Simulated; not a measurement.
# Puckered GeSe monolayer in a perpendicular field

What dipole does a perpendicular field induce in the puckered GeSe monolayer, and does the gap follow? A positive field points along +c.

Method: plane-wave DFT, PBE-D3(BJ), built-in PAW (set soft_1); PAW set soft_1.

**1. Starting point**

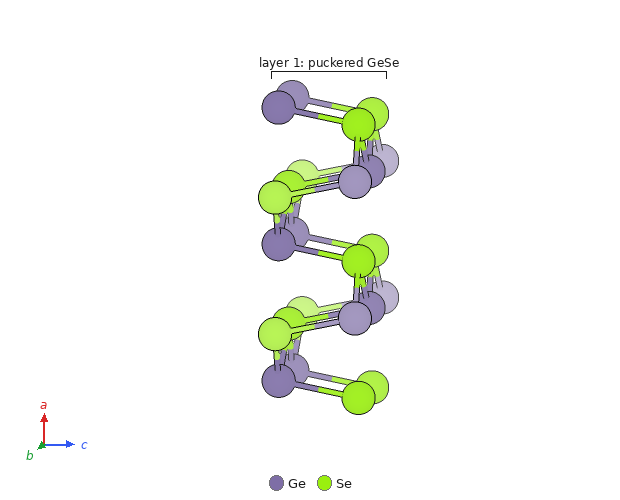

The cell as given, from the side, with the c axis across the page (germanium purple, selenium green). 2×1×1 cells are drawn. Some periodic images of atoms are drawn too.

The cell holds 4 atoms: 2 Ge and 2 Se. Cell: a = 4.260 Å, b = 3.980 Å, c = 36.196 Å, α = 90.0°, β = 90.0°, γ = 90.0°. Vacuum lies along c.

**2. Relaxation**

The starting cell is a guess, so the in-plane lattice and the atoms are relaxed first, with the slab cut off from its images along the normal.

input.yaml

```yaml
crystal:
  lattice:
    - [4.26, 0.0, 0.0]
    - [0.0, 3.98, 0.0]
    - [0.0, 0.0, 36.1959999996]
  atoms:
    - { symbol: Ge, position: [0.06, 0.0, 0.4641396839] }
    - { symbol: Se, position: [0.44, 0.5, 0.4669024202] }
    - { symbol: Se, position: [0.94, 0.0, 0.5330975798] }
    - { symbol: Ge, position: [0.56, 0.5, 0.5358603161] }
  periodic: [true, true, false]
kpoints:
  mp_grid: { grid: [8, 8, 1] }
hamiltonian:
  xc: pbe
  dispersion: d3bj
  pseudopotentials: { kind: paw, paw: { folder: soft_1 } }
scf:
  occupations: { method: fermi_dirac, width: 0.05 }
  convergence: { dr2_threshold: 1.0e-09 }
relax:
  f_tol: 0.004
  max_steps: 90
  cell: {}
output:
  write_potential: true
  write_density: true
  volumetric_format: npy
```

Started as:

```
$ dft run input.yaml --threads 2 --pin off --max-ram 3072MiB --backend cpu --events-out ev --progress --plain --runs-dir out
```

Numbers of over 12 decimals in the logs are rounded to 6 here.

Output:

```text
Warning: relax.cell: scf.convergence.dr2_threshold = 1e-9 eV is looser than the 2.52112678915e-10 eV advised for a relaxation that steers and ends on the stress (1e-10 eV for each atom of the cell: 4, times the square of relax.cell.stress_2d_tol = 0.05 N/m over 12.6 Å (the atoms' height at the walk's start and 5 Å past either face), 3.970e-2 GPa, over a crystal's default 0.05). What an SCF threshold leaves in a stress goes as its square root, and in the free energy as the threshold itself, and one threshold admits the most on a small cell: [figures from the program's tests cut] Set scf.convergence.dr2_threshold to 2.52112678915e-10 eV or tighter. [rest of the remark cut]
Engine: dft, x86_64-unknown-linux-gnu
Pseudopotentials: kind: paw
Pseudopotential: Ge, paw, valence charge 14, recommended cutoff 420 eV (normal), soft_1/Ge.paw
Pseudopotential: Se, paw, valence charge 16, recommended cutoff 420 eV (normal), soft_1/Se.paw
Functional definition: PBE
  parameter kappa = 0.804
  parameter beta = 0.066725
  exchange = pbe_x(kappa = kappa, mu = beta*pi^2/3)
  correlation = pbe_c(beta = beta)
Crystal: 4 atoms, lattice volume = 613.696 Å³
Basis set: ecut = 420 eV, 12031 PW (Γ), exchange–correlation on 60×54×486 points (8 copies of the dense FFT grid, shifted against one another)
Bands: 36, of which v1, the nominal top of the filled ones, is band 30 counted from 1 (29 counted from 0)
Symmetry: 4 space group operations
Space group: Pmn21 (ITA 31), of the structure as read, at distance tolerance 8.5e-5 Å
k-points: 25 of 64 (time reversal used)
Non-local potential: Ge, projectors of the file, l = 0: 2, l = 1: 2, l = 2: 3, l = 3: 1
Non-local potential: Se, projectors of the file, l = 0: 2, l = 1: 2, l = 2: 3, l = 3: 1
PAW form: soft (Blöchl's): semilocal exchange-correlation on the pseudo side does not see the compensation charge
PAW one-centre angular grid: Ge, 590 points (default); XC on 64 Gauss nodes
PAW one-centre angular grid: Se, 590 points (default); XC on 64 Gauss nodes
Initial density: superposition of atomic densities (neutral atoms: chi_scale 0, normalization atom)
Initial wavefunctions: pseudopotential atomic-orbital guess
Functional: x = pbe(κ = 0.804, μ = 0.219515), c = pbe(β = 0.066725)
iter 1 solved again at ethr=1.65e-3 eV; its pass at ethr=3.10e-3 eV (dr2=9.91e-1 eV) is discarded
SCF iter   1: F=—  HF=-19530.065181 eV  |F-HF|=—  |Δ(HF+E_count)|=         —  Δρ=1.06e-2  dr2=9.99e-1  ethr=1.65e-3  ⟨swp⟩=1.5  Hψ=5696  notcnv=0
preconditioner: auto → Resta (q_TF=auto, 1.852 Å⁻¹)  ε∞=1.5  [insulator: Δε(μ)=1.592 eV  Ē_g=9.236 eV  σ=0.050 eV  W_gap=1.00  n_scr=68 (ndim 8)  ℏωp=6.7 eV  f_vac=0.806  D(μ)=0.00/eV (n_scr^D=0)  ε∞_Penn≈1.5  vacuum switching on, ρ_ref=6.2e-3 e/Å³]
SCF iter   2: F=—  HF=-19529.837220 eV  |F-HF|=—  |Δ(HF+E_count)|=   2.28e-1  Δρ=5.01e-3  dr2=1.22e-1  ethr=1.65e-3  ⟨swp⟩=4.0  Hψ=1696  notcnv=0  defer=2
SCF iter   3: F=—  HF=-19529.821295 eV  |F-HF|=—  |Δ(HF+E_count)|=   1.59e-2  Δρ=2.31e-3  dr2=2.89e-2  ethr=2.04e-4  ⟨swp⟩=3.9  Hψ=2259  notcnv=0  defer=25
SCF iter   4: F=—  HF=-19529.820765 eV  |F-HF|=—  |Δ(HF+E_count)|=   5.30e-4  Δρ=4.02e-4  dr2=9.62e-4  ethr=4.82e-5  ⟨swp⟩=2.7  Hψ=1212  notcnv=0  defer=25
SCF iter   5: F=—  HF=-19529.820786 eV  |F-HF|=—  |Δ(HF+E_count)|=   2.08e-5  Δρ=1.08e-4  dr2=1.19e-4  ethr=1.60e-6  ⟨swp⟩=3.2  Hψ=1683  notcnv=0  defer=25
SCF iter   6: F=—  HF=-19529.820777 eV  |F-HF|=—  |Δ(HF+E_count)|=   8.68e-6  Δρ=3.51e-5  dr2=8.93e-6  ethr=1.98e-7  ⟨swp⟩=3.3  Hψ=1386  notcnv=0  defer=25
SCF iter   7: F=—  HF=-19529.820808 eV  |F-HF|=—  |Δ(HF+E_count)|=   3.07e-5  Δρ=9.37e-6  dr2=3.59e-7  ethr=1.49e-8  ⟨swp⟩=2.8  Hψ=1477  notcnv=0  defer=25
SCF iter   8: F=—  HF=-19529.820880 eV  |F-HF|=—  |Δ(HF+E_count)|=   7.23e-5  Δρ=3.49e-6  dr2=7.79e-8  ethr=5.99e-10  ⟨swp⟩=3.4  Hψ=1852  notcnv=0  defer=25
SCF iter   9: F=—  HF=-19529.820880 eV  |F-HF|=—  |Δ(HF+E_count)|=   6.51e-8  Δρ=7.30e-7  dr2=2.35e-9  ethr=1.30e-10  ⟨swp⟩=3.0  Hψ=1609  notcnv=0  defer=25
SCF iter  10: F=-19529.820880 eV  HF=-19529.820880 eV  |F-HF|=4.47e-10  |Δ(HF+E_count)|=   4.40e-9  Δρ=1.42e-7  dr2=1.02e-10  ethr=1.67e-12  ⟨swp⟩=10.5  Hψ=5726  notcnv=0
SCF 1 converged in 10 iterations: F = -19529.820880 eV  dr2 = 1.02e-10
  greatest PAW one-centre occupation: 1.000 electrons in one spin orbital (limit 2), on the Se atom at site 2 (counted from 0), in its partial waves of l = 2
relax step   1: F+E_penalty+E_count = -19529.82088013 eV  Δ(F+E_penalty+E_count) = +0.000e0 eV  max|allowed force component| = 4.976e-1 eV/Å  Δτ_max = 0.0000 Å  P = +0.877 N/m  Ω = 613.696 Å³  fix = [c, alpha, beta]  reactions: c +0.000 N/m  (10 SCF iters, accepted)
Crystal: 4 atoms, lattice volume = 606.470 Å³
Basis set: ecut = 420 eV, 11899 PW (Γ), exchange–correlation on 60×54×486 points (8 copies of the dense FFT grid, shifted against one another)
Initial density: handed on by an earlier stage of this run
Initial wavefunctions: those handed on with the density
iter 1 solved again at ethr=4.00e-5 eV; its pass at ethr=3.10e-3 eV (dr2=2.40e-2 eV) is discarded
SCF iter   1: F=—  HF=-19529.894615 eV  |F-HF|=—  |Δ(HF+E_count)|=         —  Δρ=1.86e-3  dr2=2.40e-2  ethr=4.00e-5  ⟨swp⟩=2.2  Hψ=5214  notcnv=0
preconditioner: auto → Resta (q_TF=auto, 1.855 Å⁻¹)  ε∞=1.6  [insulator: Δε(μ)=1.220 eV  Ē_g=8.924 eV  σ=0.050 eV  W_gap=1.00  n_scr=68 (ndim 8)  ℏωp=6.7 eV  f_vac=0.814  D(μ)=0.00/eV (n_scr^D=0)  ε∞_Penn≈1.6  vacuum switching on, ρ_ref=5.8e-3 e/Å³]
SCF iter   2: F=—  HF=-19529.889619 eV  |F-HF|=—  |Δ(HF+E_count)|=   5.00e-3  Δρ=8.35e-4  dr2=3.03e-3  ethr=4.00e-5  ⟨swp⟩=2.2  Hψ=1251  notcnv=0
SCF iter   3: F=—  HF=-19529.889410 eV  |F-HF|=—  |Δ(HF+E_count)|=   2.09e-4  Δρ=3.36e-4  dr2=6.56e-4  ethr=5.05e-6  ⟨swp⟩=4.0  Hψ=1963  notcnv=0
SCF iter   4: F=—  HF=-19529.889408 eV  |F-HF|=—  |Δ(HF+E_count)|=   2.66e-6  Δρ=7.47e-5  dr2=2.39e-5  ethr=1.09e-6  ⟨swp⟩=3.0  Hψ=1842  notcnv=0
SCF iter   5: F=—  HF=-19529.889425 eV  |F-HF|=—  |Δ(HF+E_count)|=   1.75e-5  Δρ=2.02e-5  dr2=1.22e-6  ethr=3.99e-8  ⟨swp⟩=3.1  Hψ=2049  notcnv=0
SCF iter   6: F=—  HF=-19529.889498 eV  |F-HF|=—  |Δ(HF+E_count)|=   7.34e-5  Δρ=3.09e-6  dr2=4.41e-8  ethr=2.04e-9  ⟨swp⟩=2.0  Hψ=1429  notcnv=0
SCF iter   7: F=—  HF=-19529.889498 eV  |F-HF|=—  |Δ(HF+E_count)|=   4.52e-9  Δρ=1.09e-6  dr2=7.79e-9  ethr=7.35e-11  ⟨swp⟩=3.0  Hψ=1702  notcnv=0
SCF iter   8: F=—  HF=-19529.889498 eV  |F-HF|=—  |Δ(HF+E_count)|=   1.20e-8  Δρ=4.02e-7  dr2=1.18e-9  ethr=1.30e-11  ⟨swp⟩=3.2  Hψ=1637  notcnv=0
[...]
SCF iter   2: F=—  HF=-19529.897296 eV  |F-HF|=—  |Δ(HF+E_count)|=   7.07e-4  Δρ=1.04e-3  dr2=2.93e-3  ethr=2.18e-5  ⟨swp⟩=2.1  Hψ=1151  notcnv=0
SCF iter   3: F=—  HF=-19529.897675 eV  |F-HF|=—  |Δ(HF+E_count)|=   3.79e-4  Δρ=2.68e-4  dr2=8.30e-4  ethr=4.88e-6  ⟨swp⟩=3.0  Hψ=1898  notcnv=0
SCF iter   4: F=—  HF=-19529.897451 eV  |F-HF|=—  |Δ(HF+E_count)|=   2.24e-4  Δρ=5.44e-5  dr2=9.78e-6  ethr=1.38e-6  ⟨swp⟩=3.4  Hψ=1824  notcnv=0
SCF iter   5: F=—  HF=-19529.897423 eV  |F-HF|=—  |Δ(HF+E_count)|=   2.86e-5  Δρ=1.29e-5  dr2=2.44e-6  ethr=1.63e-8  ⟨swp⟩=3.0  Hψ=1797  notcnv=0
SCF iter   6: F=—  HF=-19529.897497 eV  |F-HF|=—  |Δ(HF+E_count)|=   7.40e-5  Δρ=4.46e-6  dr2=1.23e-7  ethr=4.06e-9  ⟨swp⟩=3.4  Hψ=1833  notcnv=0
SCF iter   7: F=—  HF=-19529.897497 eV  |F-HF|=—  |Δ(HF+E_count)|=   1.69e-8  Δρ=1.45e-6  dr2=2.90e-8  ethr=2.06e-10  ⟨swp⟩=2.9  Hψ=1805  notcnv=0
SCF iter   8: F=-19529.897497 eV  HF=-19529.897497 eV  |F-HF|=3.43e-9  |Δ(HF+E_count)|=  4.98e-10  Δρ=3.52e-7  dr2=5.18e-10  ethr=1.67e-12  ⟨swp⟩=9.8  Hψ=7203  notcnv=0
SCF 3 converged in 8 iterations: F = -19529.897497 eV  dr2 = 5.18e-10
  Residual-converged pass: ⟨swp⟩=1.0  Hψ=1001  notcnv=0  max |occ|·‖R‖ = 7.0e-9 eV (tolerance 1.0e-8 eV)  dr2=5.18e-10  dr2_onsite=2.23e-10  max |Δocc| = 1.1e-18
relax step   3: F+E_penalty+E_count = -19529.89749652 eV  Δ(F+E_penalty+E_count) = -7.998e-3 eV  max|allowed force component| = 8.315e-2 eV/Å  Δτ_max = 0.0864 Å  P = -0.012 N/m  Ω = 608.564 Å³  energy of the carried Pulay correction = +1.023e-4 eV  fix = [c, alpha, beta]  reactions: c +0.000 N/m  (8 SCF iters, accepted)
[...]
relax step   4: F+E_penalty+E_count = -19529.90038341 eV  Δ(F+E_penalty+E_count) = -2.887e-3 eV  max|allowed force component| = 1.628e-2 eV/Å  Δτ_max = 0.0340 Å  P = +0.072 N/m  Ω = 608.716 Å³  energy of the carried Pulay correction = +9.925e-5 eV  fix = [c, alpha, beta]  reactions: c +0.000 N/m  (7 SCF iters, accepted)
[...]
relax step   5: F+E_penalty+E_count = -19529.90064194 eV  Δ(F+E_penalty+E_count) = -2.585e-4 eV  max|allowed force component| = 9.620e-3 eV/Å  Δτ_max = 0.0082 Å  P = +0.174 N/m  Ω = 606.546 Å³  energy of the carried Pulay correction = +1.428e-4 eV  fix = [c, alpha, beta]  reactions: c +0.000 N/m  (7 SCF iters, accepted)
[...]
relax step   6: F+E_penalty+E_count = -19529.90113643 eV  Δ(F+E_penalty+E_count) = -4.945e-4 eV  max|allowed force component| = 3.555e-3 eV/Å  Δτ_max = 0.0037 Å  P = +0.055 N/m  Ω = 607.900 Å³  energy of the carried Pulay correction = +1.156e-4 eV  fix = [c, alpha, beta]  reactions: c +0.000 N/m  (6 SCF iters, accepted)
[...]
relax step   7: F+E_penalty+E_count = -19529.90126369 eV  Δ(F+E_penalty+E_count) = -1.273e-4 eV  max|allowed force component| = 3.589e-4 eV/Å  Δτ_max = 0.0024 Å  P = +0.002 N/m  Ω = 608.399 Å³  energy of the carried Pulay correction = +1.056e-4 eV  fix = [c, alpha, beta]  reactions: c +0.000 N/m  (6 SCF iters, accepted)
Initial wavefunctions: pseudopotential atomic-orbital guess (no wavefunctions were taken with the density)
iter 1 solved again at ethr=2.07e-7 eV; its pass at ethr=3.10e-3 eV (dr2=1.24e-4 eV) is discarded
SCF iter   1: F=—  HF=-19529.901120 eV  |F-HF|=—  |Δ(HF+E_count)|=         —  Δρ=2.59e-6  dr2=1.84e-8  ethr=2.07e-7  ⟨swp⟩=5.9  Hψ=7327  notcnv=0
eigensolver tolerance schedule: the retry pair's looser diagonalisation over-reported the residual by 6767.39 of it (diagonalisation noise at 0.83 of the residual, at the tolerance the schedule requests for it); recorded, not acted on — ethr = c·dr2/N_el stays at c = 1.0e-1
preconditioner: auto → Resta (q_TF=auto, 1.854 Å⁻¹)  ε∞=1.6  [insulator: Δε(μ)=1.186 eV  Ē_g=8.899 eV  σ=0.050 eV  W_gap=1.00  n_scr=68 (ndim 8)  ℏωp=6.7 eV  f_vac=0.815  D(μ)=0.00/eV (n_scr^D=0)  ε∞_Penn≈1.6  vacuum switching on, ρ_ref=5.7e-3 e/Å³]
SCF iter   2: F=—  HF=-19529.901169 eV  |F-HF|=—  |Δ(HF+E_count)|=   4.90e-5  Δρ=1.41e-6  dr2=7.82e-9  ethr=3.06e-11  ⟨swp⟩=5.0  Hψ=2756  notcnv=0
SCF iter   3: F=—  HF=-19529.901169 eV  |F-HF|=—  |Δ(HF+E_count)|=   1.55e-9  Δρ=6.75e-7  dr2=1.11e-9  ethr=1.30e-11  ⟨swp⟩=3.8  Hψ=1570  notcnv=0
SCF iter   4: F=-19529.901169 eV  HF=-19529.901169 eV  |F-HF|=1.46e-11  |Δ(HF+E_count)|=  7.75e-10  Δρ=1.22e-7  dr2=5.65e-11  ethr=1.67e-12  ⟨swp⟩=14.7  Hψ=6151  notcnv=0
SCF 8 converged in 4 iterations: F = -19529.901169 eV  dr2 = 5.65e-11
relax step   8: F+E_penalty+E_count = -19529.90116880 eV  Δ(F+E_penalty+E_count) = +9.489e-5 eV  max|allowed force component| = 3.968e-4 eV/Å  Δτ_max = 0.0000 Å  P = +0.001 N/m  Ω = 608.399 Å³  fix = [c, alpha, beta]  reactions: c +0.000 N/m  stress off target by 1.03e-2 N/m on what of the cell is left free  SCF on the basis re-selected at this cell (its energy is not comparable with the rows above)  (4 SCF iters)
basis re-selected at this cell: Δ(F+E_penalty+E_count) = +9.489e-5 eV, ΔP = -0.001 N/m vs the last step (what re-selecting the basis moved, of the pressure what is left beyond the Pulay correction that the steps carried, after the strain that the cell walked since its last selection, with what the two solves' SCF thresholds leave and, on support functions, any second-order correction that the steps lacked; it is no m [...]
SCF converged after 4 iterations
Free energy (F): -19529.901169 eV
Harris-Foulkes:  -19529.901169 eV  (|F-HF|=1.46e-11)
Internal energy: -19529.901168 eV  (E = F + TS)
E sigma→0 (E₀):  -19529.901168 eV
Entropy (-TS):   -0.000001 eV (-0.000 meV/atom)
Fermi energy:    -3.922174 eV
--- Per-component energies (eV) ---
  E_band       = -1825.339996
  E_kinetic    = 401.928098
  E_local      = -155085.044800  (includes V_loc(G=0)·N_el)
  E_nonlocal   = -283.966987
  E_hartree    = 77193.477690
  E_xc         = -313.552360
  E_vxc        = -310.091125  (∫ρ·V_xc dr)
  E_paw        = -8273.206359  (= ΣΔE_a)
  E_vpaw       = -935.119195  (= ΣTr[D̂ρ^β])
  E_aug_tail   = -0.000746  (compensation charges beyond the density's cutoff)
  E_ewald      = 66831.405819
  E_disp       = -0.941525  (pairwise vdW)
  E_smearing   = -0.000001  (= −TS)
  E_closure    = -0.000000  (closes the sum)
  Σ components = -19529.901169   (vs F -19529.901169, Δ=0.00e0)
--- Forces (eV/Å), atoms counted from 1 ---
  atom   1  Ge     0.00023074     0.00000000    -0.00014649
  atom   2  Se    -0.00023028     0.00000000    -0.00039684
  atom   3  Se    -0.00023028     0.00000000     0.00039684
  atom   4  Ge     0.00023074     0.00000000     0.00014649
  max |Σ_I F_I| component: 9.28e-7 eV/Å
--- 2D stress c σ (N/m, compression-positive) ---
       -0.009306       0.000000      -0.000000
        0.000000       0.010335       0.000000
       -0.000000       0.000000       0.000000
  P = ½ c Tr σ = 0.0005 N/m
--- Band table (eV; the first three rows and the last of 25) ---
  k-point 0: bands = [... 26 lower, -7.7693, -6.3966, -6.3676, -5.2666, -2.9401, -1.6996, -1.0140, -0.4376, ... 2 higher]
  k-point 1: bands = [... 26 lower, -7.6424, -6.5131, -5.9808, -5.3135, -2.9176, -1.3441, -1.2701, -0.9482, ... 2 higher]
  k-point 2: bands = [... 26 lower, -7.3121, -6.4230, -5.5086, -5.4480, -2.7693, -2.4566, -1.9046, -1.1744, ... 2 higher]
  k-point 24: bands = [... 26 lower, -8.2507, -8.2507, -6.3674, -6.3674, -1.3300, -1.3300, 0.5755, 0.5755, ... 2 higher]
  the weakly bound empty levels are not read free of the cell's end (no_gap_told)
--- Relaxed structure (7 steps of the walk, 7 accepted, 1 SCFs on fresh bases) ---
  F+E_penalty+E_count = -19529.90116880 eV   max|allowed force component| = 3.968e-4 eV/Å   (the final SCF, on the basis selected at the relaxed cell)
  cell:  # Å, volume = 608.3987 Å³
    - [4.246317, 0, 0]
    - [0, 3.958359, 0]
    - [0, 0, 36.1959999996]
  atoms:
    - { symbol: Ge, position: [0.041599, 1.1811521777511736e-18, 0.466479] }
    - { symbol: Se, position: [0.458401, 0.5, 0.464191] }
    - { symbol: Se, position: [0.958401, 1.3686425978082974e-18, 0.535809] }
    - { symbol: Ge, position: [0.541599, 0.5, 0.533521] }
```

The job ended after 2.9 min (2 threads of Intel Xeon Platinum 8259CL at 2.50GHz (Skylake/Cascade Lake), shared host; peak memory 0.99 GiB).

Relaxation path:

| step | energy less that of the first step (eV) | largest force component (eV/Å) | volume (Å³) |
| --- | --- | --- | --- |
| 1 | 0.0000 | 0.4976 | 613.70 |
| 2 | -0.0686 | 0.1650 | 606.47 |
| 3 | -0.0766 | 0.0832 | 608.56 |
| 4 | -0.0795 | 0.0163 | 608.72 |
| 5 | -0.0798 | 0.0096 | 606.55 |
| 6 | -0.0803 | 0.0036 | 607.90 |
| 7 | -0.0804 | 0.0004 | 608.40 |
| 8* | -0.0803 | 0.0004 | 608.40 |

Relaxation steps marked * repeat the geometry before them on a plane-wave basis chosen anew for their cell, so energy and pressure can jump there.

The run keeps the 4 symmetry operations that it works with, so distortions that break them were not tested.

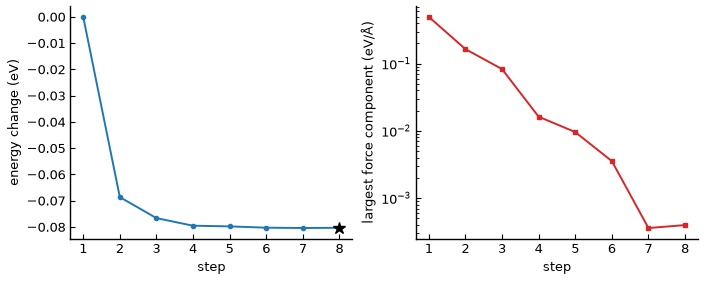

Energy and largest force along the relaxation. Stars mark steps on a basis chosen anew.

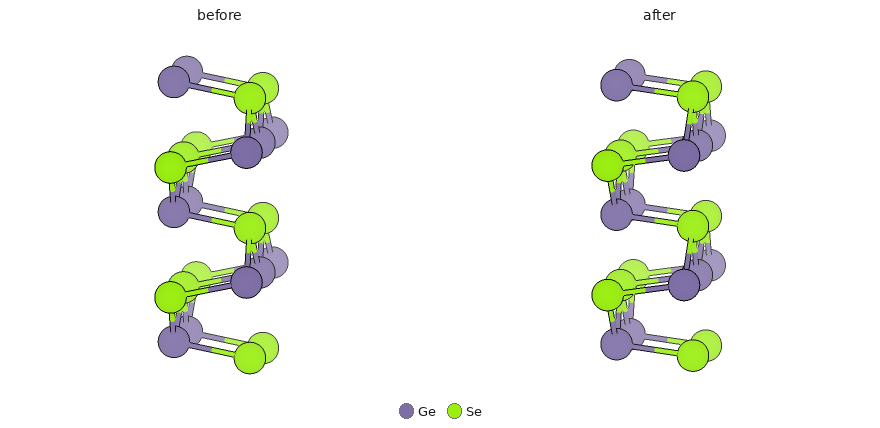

The structure before and after the relaxation, drawn at the same scale.

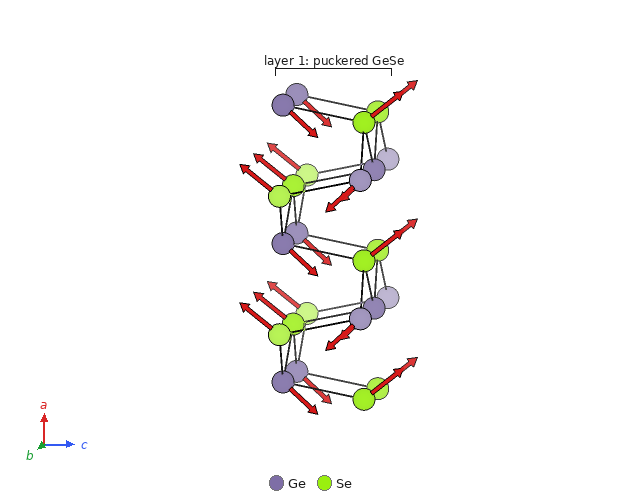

Displacements in the relaxation, exaggerated, measured against the changing cell; the longest in the cell stands for 0.13 Å. 2×1×1 cells are drawn. Some periodic images of atoms are drawn too.

| cell as run | before | after | change |
| --- | --- | --- | --- |
| a (Å) | 4.260 | 4.246 | -0.3 % |
| b (Å) | 3.980 | 3.958 | -0.5 % |

The atoms that moved most (Å, along periodic axes as changes of fractional coordinates times the final cell, across vacuum about the mean position):

| atom | dx | dy | dz | length |
| --- | --- | --- | --- | --- |
| Se3 | 0.078 | 0.000 | 0.098 | 0.125 |
| Se2 | 0.078 | 0.000 | -0.098 | 0.125 |
| Ge4 | -0.078 | 0.000 | -0.085 | 0.115 |
| Ge1 | -0.078 | 0.000 | 0.085 | 0.115 |

Final coordinates:

```cif
data_structure
_symmetry_space_group_name_H-M 'P 1'
_symmetry_Int_Tables_number 1
_cell_length_a 4.2463
_cell_length_b 3.9584
_cell_length_c 36.1960
_cell_angle_alpha 90.000
_cell_angle_beta 90.000
_cell_angle_gamma 90.000
_cell_volume 608.40
loop_
_atom_site_label
_atom_site_type_symbol
_atom_site_fract_x
_atom_site_fract_y
_atom_site_fract_z
_atom_site_occupancy
Ge1 Ge 0.04160 0.00000 0.46648 1
Se2 Se 0.45840 0.50000 0.46419 1
Se3 Se 0.95840 0.00000 0.53581 1
Ge4 Ge 0.54160 0.50000 0.53352 1
```

The lattice constant a goes from 4.260 to 4.246 Å.

[end of part 1 of 2]

[Logs are printed without paths, hosts, clocks, repeated set-up lines and the standing remarks that a program may print on its own settings, such as how far it seeks lower states.]

[Hosts, paths, dates, database ids (printed as entryN), source tags and the programs' standing remarks are cut or masked in the printed files.]

[Maps of the electrostatic potential energy from the program leave out the sawtooth potential of an applied field or a dipole correction, so their vacuum need not be flat; planar profiles and work functions include it.]
